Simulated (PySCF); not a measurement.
CH₈O₂Si, SMILES `O.CO[SiH3]`.

PySCF calculation, B3LYP/6-311G**, gas phase; geometry: GFN2-xTB. The pair's geometry is semi-empirical, so its contact may be too short or too long.

Geometry (Å), atoms numbered from 1:

```
O1      -2.6622    0.5117   -0.0383
H2      -2.7015    1.4420    0.1893
H3      -1.7287    0.2665   -0.0120
C4       0.1040   -1.7033   -0.0092
O5       0.0983   -0.3064    0.0687
Si6      1.3591    0.7189   -0.0134
H7       0.5554   -2.0368   -0.9459
H8      -0.9293   -2.0484    0.0354
H9       0.6650   -2.1321    0.8239
H10      0.6310    1.9676    0.1478
H11      2.0470    0.5972   -1.3003
H12      2.3206    0.4571    1.0602
```

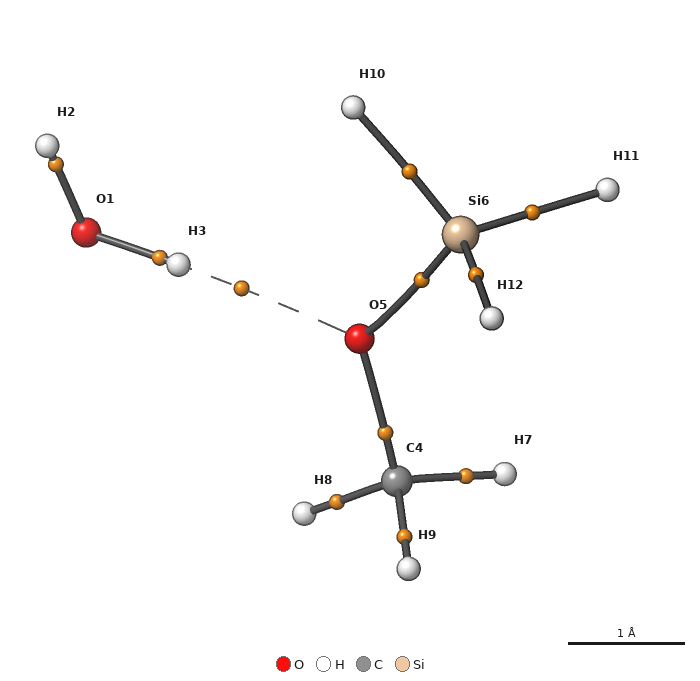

Molecular graph of the electron density (QTAIM): bond paths, bond critical points (orange), ring points (yellow, if any); weak paths are dashed.

Q: How many critical points of each kind are there, and does the count close?

A: 12 nuclei, 11 bond, 0 ring and 0 cage critical points: 12 − 11 + 0 − 0 = 1, as the Poincaré–Hopf relation requires.

Q: Tabulate density, Laplacian, ellipticity and energy density at the bond critical points (atomic units).

A:
```json
{"bond": "O1–H2", "length (Å)": "0.958", "ρ (a.u.)": "0.370", "∇²ρ (a.u.)": "−2.45", "ε": "0.03", "H (a.u.)": "−0.694"}
{"bond": "O1–H3", "length (Å)": "0.965", "ρ (a.u.)": "0.361", "∇²ρ (a.u.)": "−2.48", "ε": "0.03", "H (a.u.)": "−0.695"}
{"bond": "C4–H8", "length (Å)": "1.090", "ρ (a.u.)": "0.284", "∇²ρ (a.u.)": "−0.99", "ε": "0.04", "H (a.u.)": "−0.283"}
{"bond": "C4–H7", "length (Å)": "1.092", "ρ (a.u.)": "0.282", "∇²ρ (a.u.)": "−0.96", "ε": "0.05", "H (a.u.)": "−0.279"}
{"bond": "C4–H9", "length (Å)": "1.092", "ρ (a.u.)": "0.282", "∇²ρ (a.u.)": "−0.96", "ε": "0.05", "H (a.u.)": "−0.279"}
{"bond": "C4–O5", "length (Å)": "1.399", "ρ (a.u.)": "0.253", "∇²ρ (a.u.)": "−0.26", "ε": "0.01", "H (a.u.)": "−0.340"}
{"bond": "O5–Si6", "length (Å)": "1.627", "ρ (a.u.)": "0.136", "∇²ρ (a.u.)": "+0.98", "ε": "0.07", "H (a.u.)": "−0.037"}
{"bond": "Si6–H10", "length (Å)": "1.455", "ρ (a.u.)": "0.127", "∇²ρ (a.u.)": "+0.26", "ε": "0.03", "H (a.u.)": "−0.080"}
{"bond": "Si6–H11", "length (Å)": "1.464", "ρ (a.u.)": "0.124", "∇²ρ (a.u.)": "+0.25", "ε": "0.02", "H (a.u.)": "−0.078"}
{"bond": "Si6–H12", "length (Å)": "1.465", "ρ (a.u.)": "0.124", "∇²ρ (a.u.)": "+0.25", "ε": "0.02", "H (a.u.)": "−0.078"}
{"bond": "H3–O5", "length (Å)": "1.916", "ρ (a.u.)": "0.026", "∇²ρ (a.u.)": "+0.10", "ε": "0.11", "H (a.u.)": "+0.002"}
```

Q: What kind of interaction is C4–H8?

A: Shared-shell (covalent): ρ = 0.284, ∇²ρ = −0.99, H = −0.283 a.u.

Q: Are there bond paths between atoms that aren't covalently bonded?

A: Yes: H3–O5 (1.92 Å, ρ = 0.026).

The PySCF run behind this (12 atoms in its input) took 14 s of wall time on one thread of Arm Neoverse V2. The host was shared with other jobs.
